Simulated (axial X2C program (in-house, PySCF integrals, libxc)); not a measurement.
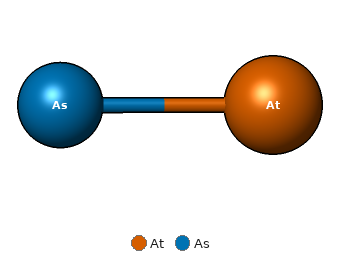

The molecule at the reference distance of 2.620 Å.

Run report: AtAs, relativistic diatomic calculation

AtAs, single determinant with Ω = 1. Computed at this level: BLYP, two-component X2C with atomic mean-field Coulomb and Gaunt terms, At dyall-cv3z, As dyall-cv3z (cores contracted) (axial X2C program (in-house, PySCF integrals, libxc)).

### The input
```
{"zs": [85, 33], "q": 0, "bas": ["dyall-cv3z", "dyall-cv3z"], "levels": ["PBE0", "HF", "BLYP"], "cc": true, "r0": 2.68, "thr": -1.0, "nmax": 90, "npts": 10, "nst": 2, "ntry": 6}
```

The line is the task of a batch: nuclear charges, charge, bases, the levels to run, a first guess of the distance and further settings. This report covers BLYP with spin-orbit coupling. The log is that of the reference distance 2.62 Å.

Hardware: 1 thread of Arm Neoverse V2, 24 GiB of memory available, shared host.

The run was one of a batch that the task file lists, launched with:
```bash
python <driver script> task.json out
```

### Output
```
two-component X2C + atomic mean field  BLYP
basis functions 251  fitting functions 1408  grid points 5801
iter        total energy     max residual
   1     -25146.461862918     3.79e-01
   2     -25146.471717763     1.05e-02
   3     -25146.472881207     3.29e-02
   4     -25146.472915056     6.04e-03
   5     -25146.473121713     7.29e-03
   6     -25146.473130651     1.71e-03
   7     -25146.473133297     1.04e-03
   8     -25146.473133726     5.54e-04
   9     -25146.473133857     9.32e-05
  10     -25146.473133869     1.19e-04
  11     -25146.473133875     4.65e-06
converged
one-electron -35481.27585671  Coulomb 10299.14697153  exact exchange 0.00000000  xc functional -507.11145956  nuclear repulsion 566.54277734  atomic mean-field constant -23.77556647
```

### The points of the curve

| R (Å) | E (hartree) | dipole (D; origin at the first atom, positive when the second is positive) | highest filled (eV) | lowest empty (eV) |
| --- | --- | --- | --- | --- |
| 2.279 | −25146.435131 | −1.24 | −4.16 | −3.67 |
| 2.384 | −25146.455780 | −1.01 | −4.32 | −3.78 |
| 2.463 | −25146.465099 | −0.83 | −4.43 | −3.86 |
| 2.541 | −25146.470561 | −0.64 | −4.54 | −3.93 |
| 2.620 | −25146.473134 | −0.47 | −4.64 | −3.99 |
| 2.712 | −25146.473471 | −0.27 | −4.74 | −4.06 |
| 2.803 | −25146.471780 | −0.07 | −4.84 | −4.12 |
| 2.921 | −25146.467679 | 0.15 | −4.94 | −4.19 |
| 3.065 | −25146.461022 | 0.40 | −5.04 | −4.26 |
| 3.275 | −25146.450268 | 0.71 | −5.14 | −4.35 |

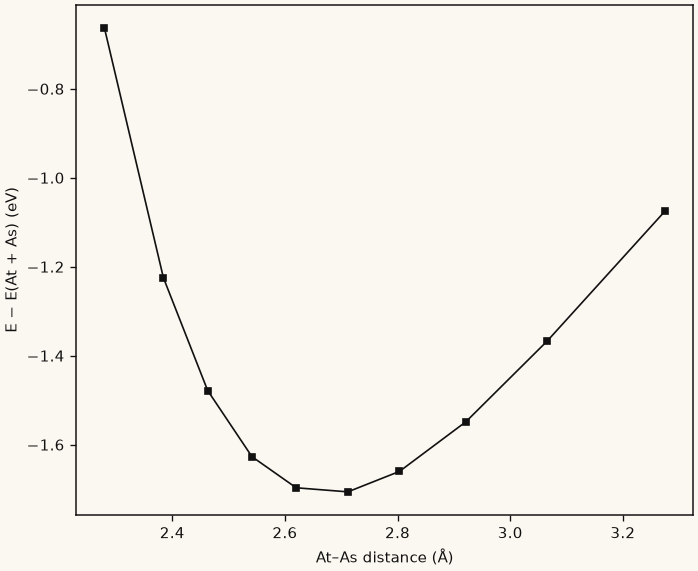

Energy at 10 bond lengths, for one set of occupations held fixed; the line joins the points. A polynomial of degree 6 through 9 points gives rₑ = 2.677 Å, ωₑ = 191.8 cm⁻¹, ωₑxₑ = 0.53 cm⁻¹ and Bₑ = 0.04259 cm⁻¹. The minimum lies 1.71 eV below At + As, each computed as one determinant at the same level.

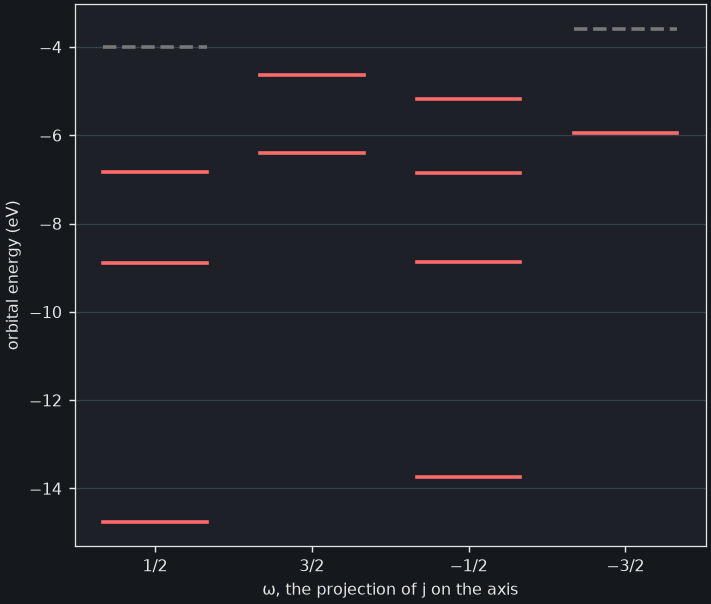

Orbital energies near the frontier at 2.62 Å, filled (solid) and empty (dashed). The highest filled spinor (3/2; 57 % As p, 39 % At p) lies at −4.64 eV, the lowest empty one (1/2; 90 % As p, 6 % At p) at −3.99 eV.

### Key numbers

| quantity | value |
| --- | --- |
| outcome | converged |
| bond length rₑ | 2.677 Å |
| ωₑ | 191.8 cm⁻¹ |
| energy at the minimum | −25146.47362 hartree |
| depth below the fragments | 1.71 eV |
| wall time | 6.4 s |
| peak memory | 0.89 GiB |
